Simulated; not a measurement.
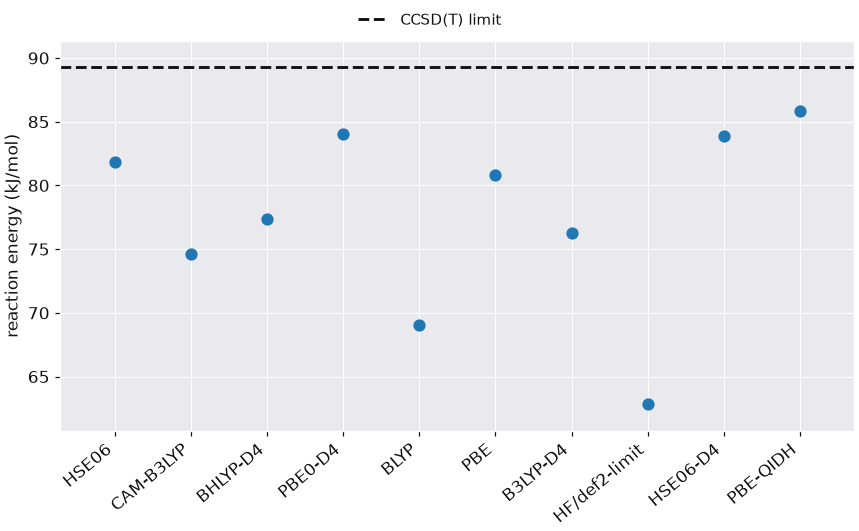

Electronic reaction energy of CH₈BInSi ([SiH3]B[CH2][InH2]) + C₂H₄BrF (CC(F)Br) → C₂H₆FIn (C[CH](F)[InH2]) + CH₆BBrSi ([SiH3]BCBr) (SMILES in brackets) at several levels (functionals in def2-TZVPP unless a basis is named), isolated molecules at PBE0-D4 triple-zeta geometries, minima by their frequencies, no zero-point or thermal terms. The line is frozen-core CCSD(T) at the basis limit (MP2 extrapolated from triple and quadruple zeta, plus CCSD(T) less MP2 in a smaller set). PBE-QIDH holds a correlation term that converges slowly with the basis, so part of the distance to the limit is basis error. No dispersion term is added to HSE06, CAM-B3LYP, BLYP, PBE and PBE-QIDH. Core potentials past Kr. The limit lies 5.1 kJ/mol from CCSD(T)/def2-TZVPP, so the line itself is uncertain by a part of that.

Question: What range do the values span, the line included?

Answer: From 62.9 kJ/mol (HF/def2-limit) to 89.3 kJ/mol (CCSD(T) limit).

Question: What do zero-point energy and temperature add?

Answer: Zero-point change −2.7 kJ/mol; at 298.15 K and 1 bar the CCSD(T) limit plus thermal terms gives an enthalpy of reaction of 88.5 and a free energy of 81.1 kJ/mol (harmonic PBE0-D4 modes, ideal gas).

Caveats: no scalar relativity up to krypton; outer-core shells are correlated without core-valence functions, which makes the correlated values less sure; spin-orbit coupling is left out, and with In it can shift these values; one conformer of each flexible molecule.
